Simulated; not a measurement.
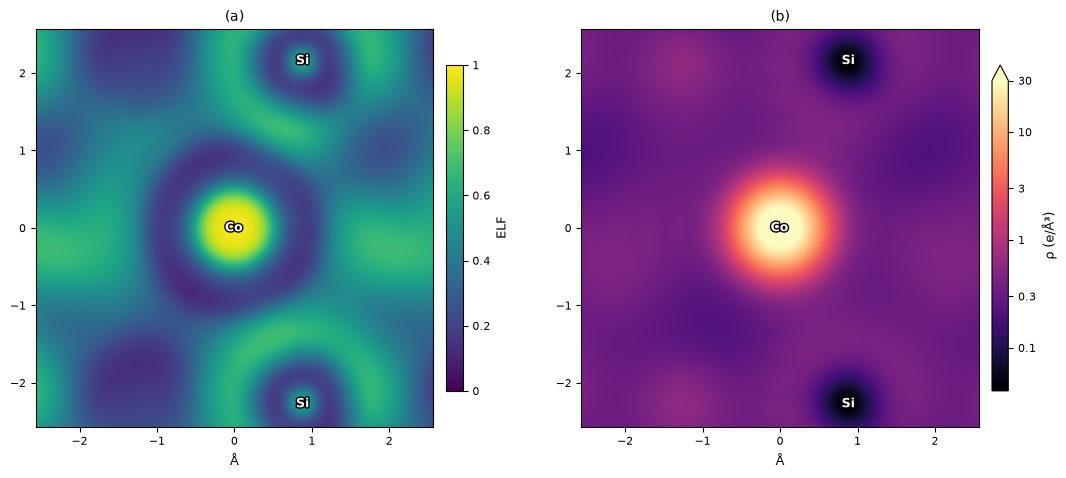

*CoSi. (a) electron localisation function; (b) valence charge density (pseudo) on the (100) plane of the conventional cell.*

Space group P2₁3; a generated structure, not necessarily the stable one; computed pressure about −7 GPa in this cell; computed without spin polarisation.

Method: DFT r2SCAN, scalar-relativistic, plane waves, PAW.

The density is the valence pseudo-density of a PAW calculation; it isn't the true density close to the nuclei.

### Interpret the plot.

Atoms in the plane: Co and Si.
Atoms just off the plane (Co, 0.9 Å away and Si, 0.9 Å away) can leave unmarked features too.
Co–Si (2.33 Å): ρ at the midpoint is about 0.47 e/Å³; the ELF peaks at about 0.70 in the valence shell of Si, 0.9 Å from its nucleus, and is about 0.45 at the midpoint.
Co–Si (2.43 Å): ρ at the midpoint is about 0.41 e/Å³; the ELF peaks at about 0.70 in the valence shell of Si, 0.9 Å from its nucleus, and is about 0.50 at the midpoint.
Between the atoms the lowest density in this plane is 0.21 e/Å³.
The features right at Co lie inside the PAW spheres, where the map follows smoothed inner orbitals and isn't to be read closely.

### Does the calculation make it a metal, or give it a gap?

It is gapless in this calculation (a metal or semimetal).

### What Bader charges does the calculation give?

Electrons move from Si towards Co. Bader charges: Co −0.43 and Si +0.43 e.

The r2SCAN single point behind this (8 atoms in its input) took 8.4 min of wall time on one thread of Intel Xeon at 2.5 GHz (Skylake/Cascade Lake), with a peak memory of 0.81 GiB. Command: `dft run input.yaml --threads 1 --pin off --max-ram 2560MiB --backend cpu --events-out ev --progress --plain --runs-dir out`. The host was shared, so the time is rough. The program was a development build.
